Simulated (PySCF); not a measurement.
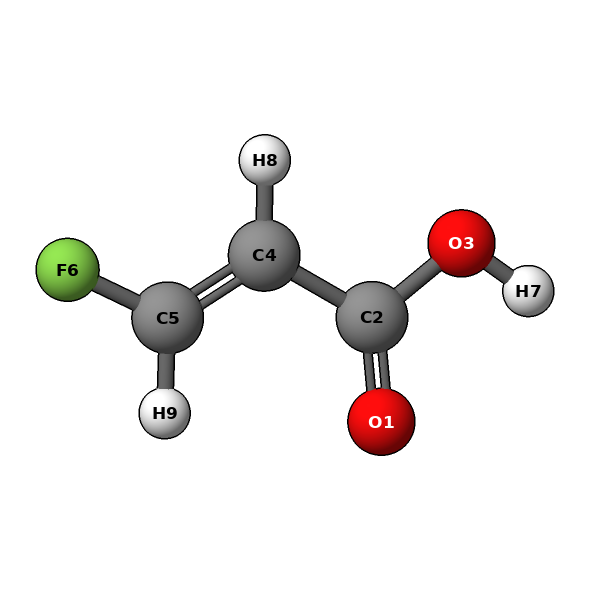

The questions are on isotropic NMR shieldings of the H atoms. Computed geometry: PBE0-D3(BJ)/def2-SVP optimisation. No frequency run is at hand to confirm it as a minimum. Method: GIAO PBE0/pcSseg-1 NMR shielding, non-relativistic, IEF-PCM chloroform (PySCF 2.14.0).

List the isotropic NMR shieldings of the H atoms.

```csv
atom,σ (ppm)
H7,25.05
H8,25.31
H9,23.29
```

The PBE0/pcSseg-1 NMR shielding run behind this (9 atoms in its input) took 5.1 s of wall time on one thread of Arm Neoverse V2, with a peak memory of 0.56 GiB. The host was shared, so the time is rough.
